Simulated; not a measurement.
# The potential across 2H-TaS₂ bilayer, 2H (AA')

2H-TaS₂ bilayer, 2H (AA') between vacuum on both sides (PBE-D4, 18 × 18 k-points in the plane). The curve is the electrostatic potential energy of an electron, averaged over planes parallel to the surface; zero is the Fermi level.

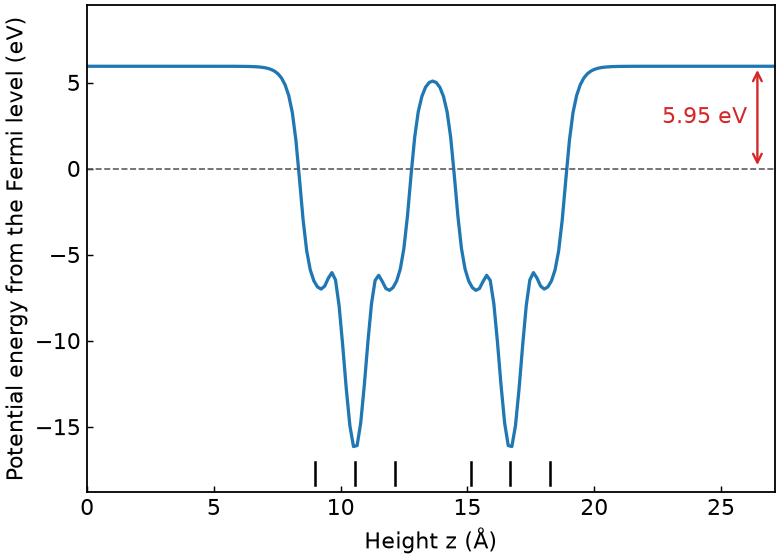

Away from the layers the potential is flat, and its height above the Fermi level is the work function: 5.95 eV on both faces. The ticks at the foot mark the six atomic layers, 9.3 Å from the first to the last. Near the atoms the curve depends on how their cores are smoothed; only its flat parts count here.

Values given without a source come from calculations.

The run (SCF, bands and DOS, PBE-D4, TaS2, 6 atoms, k-mesh 18×18×1, cutoff 420 eV) took 22 s on 4 threads of Arm Neoverse V2, shared host.
